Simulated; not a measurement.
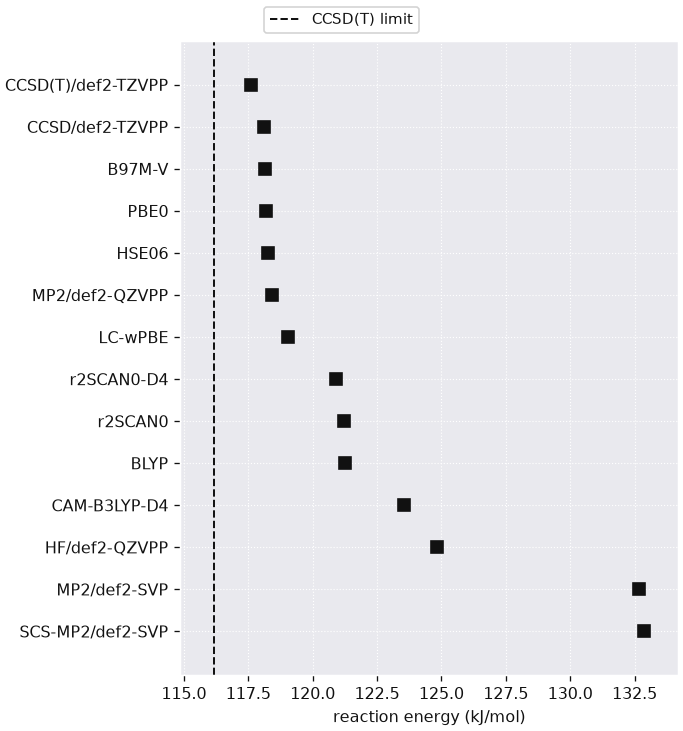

Electronic reaction energy of CH₈BNOSi (CB(N)O[SiH3]) + CH₄ (C) → C₂H₉BOSi (CB(C)O[SiH3]) + NH₃ (N) (SMILES in brackets) at several levels (functionals in def2-TZVPP unless a basis is named), isolated molecules at PBE0-D4 triple-zeta geometries, minima by their frequencies, no zero-point or thermal terms. The line is frozen-core CCSD(T) at the basis limit (MP2 extrapolated from triple and quadruple zeta, plus CCSD(T) less MP2 in a smaller set). No dispersion term is added to PBE0, HSE06, LC-wPBE, r2SCAN0 and BLYP. The distance of CCSD(T)/def2-TZVPP, CCSD/def2-TZVPP, MP2/def2-QZVPP, MP2/def2-SVP and SCS-MP2/def2-SVP to the limit includes basis error.

Question: What do zero-point energy and temperature add?

Answer: Zero-point change −4.2 kJ/mol; at 298.15 K and 1 bar the CCSD(T) limit plus thermal terms gives an enthalpy of reaction of 113.7 and a free energy of 106.5 kJ/mol (harmonic PBE0-D4 modes, ideal gas).

Question: Give the values.

Answer:
| level | kJ/mol | less CCSD(T) limit |
| --- | --- | --- |
| CCSD(T)/def2-TZVPP | 117.6 | 1.4 |
| CCSD/def2-TZVPP | 118.1 | 1.9 |
| B97M-V | 118.2 | 2.0 |
| PBE0 | 118.2 | 2.0 |
| HSE06 | 118.2 | 2.1 |
| MP2/def2-QZVPP | 118.4 | 2.3 |
| LC-wPBE | 119.0 | 2.8 |
| r2SCAN0-D4 | 120.9 | 4.7 |
| r2SCAN0 | 121.2 | 5.1 |
| BLYP | 121.3 | 5.1 |
| CAM-B3LYP-D4 | 123.5 | 7.4 |
| HF/def2-QZVPP | 124.8 | 8.6 |
| MP2/def2-SVP | 132.7 | 16.5 |
| SCS-MP2/def2-SVP | 132.9 | 16.7 |
| CCSD(T) limit | 116.2 | 0.0 |

Known limits of this run: one conformer of each flexible molecule.
